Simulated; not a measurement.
# TePtS monolayer, Janus: heat capacity C_V against temperature, fitted and tested on a withheld row

System: TePtS monolayer, Janus, 1 Pt, 1 S and 1 Te in the cell. Cell as run: a = 3.732, b = 3.732, c = 30.000 Å, angles 90.0, 90.0, 120.0°, 3 atoms. From the study “Lattice dynamics of TePtS monolayer, Janus”.

Method: DFT LDA, scalar-relativistic, plane waves, PAW. Settings shared by all rows: cutoff 420 eV, 12×12×1 k-mesh, 6×6×1 q-mesh, fixed occupations. Values taken over the cell's volume include its vacuum. The program's warnings: phonon interpolation lacks quadrupole term and vibrations at or below zero. Without the field, the optical modes at Γ span 177 to 301 cm⁻¹. In a sheet or slab the interpolated bending branch near Γ is rough, since the rotational sum rule isn't imposed. Spin-orbit coupling is left out, which can matter for the heavy elements here. The starting cell was built on a prototype and not taken from a measurement. These are harmonic frequencies at zero temperature: anharmonic shifts, linewidths and thermal expansion are left out.

Harmonic thermodynamic functions per atom, from the density of states. Interpolated from a 6×6×1 q mesh.

The table, with one value held back:

```csv
temperature (K),heat capacity C_V (J/mol-atom/K)
0,0.00
100,14.71
200,21.28
300,?
400,23.89
500,24.24
600,24.44
700,24.56
800,24.64
900,24.70
1000,24.73
```

Q: What heat capacity C_V should the row at temperature = 300 K hold? Fit a suitable law to the other rows.

**Law.** At high temperature the harmonic heat capacity approaches 3R as C_V = 3R (1 − Θ²/20T² + b/T⁴), a parabola in 1/T², with Θ the second-moment Debye temperature. Only rows above 0.85 × 3R are used. In symbols, C_V = c0 + c1 w + c2 w², w = 10⁴/T², with heat capacity C_V in J/mol-atom/K.

**Fit.** Least squares on 8 rows gives c0 = 24.8997, c1 = -16.7688 and c2 = 9.1615.

```csv
temperature (K),w,computed,fit,computed − fit
200,0.25,21.28,21.280,0.000
400,0.0625,23.89,23.887,0.003
500,0.04,24.24,24.244,-0.004
600,0.027778,24.44,24.441,-0.001
700,0.020408,24.56,24.561,-0.001
800,0.015625,24.64,24.640,0.000
900,0.012346,24.70,24.694,0.006
1000,0.01,24.73,24.733,-0.003
```

The intercept, 24.9, stands against 3R = 24.94 J/(mol K). From the linear term, Θ = √(−20 × 10⁴ c1 / c0) = 367 K.

**Prediction.** At temperature = 300 K, w = 0.11111, so the law predicts 23.150 J/mol-atom/K. The computed value is 23.16 J/mol-atom/K, 0.010 above the prediction (under 0.1 % of it). The row lies between fitted rows, so this is an interpolation. The miss is 3.6 times the rms residual of the fit, 0.003.

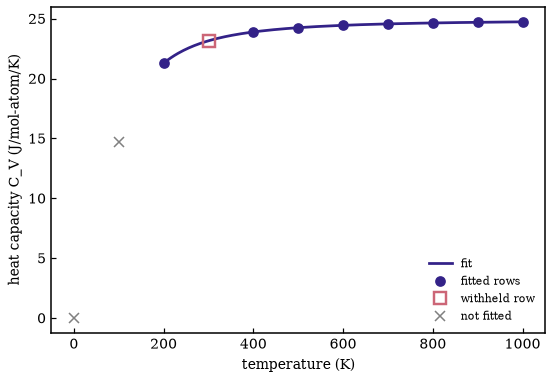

The rows, the fitted law and the withheld row.

Measured cost: 12 min on 8 threads of Arm Neoverse V1, shared host (DFPT phonons, LDA, TePtS, 3 atoms, k-mesh 12×12×1, cutoff 420 eV, q-mesh 6×6×1).

[Logs are printed without paths, hosts, clocks, repeated set-up lines and the standing remarks that a program may print on its own settings, such as how far it seeks lower states.]

[Hosts, paths, dates, database ids (printed as entryN), source tags and the programs' standing remarks are cut or masked in the printed files.]
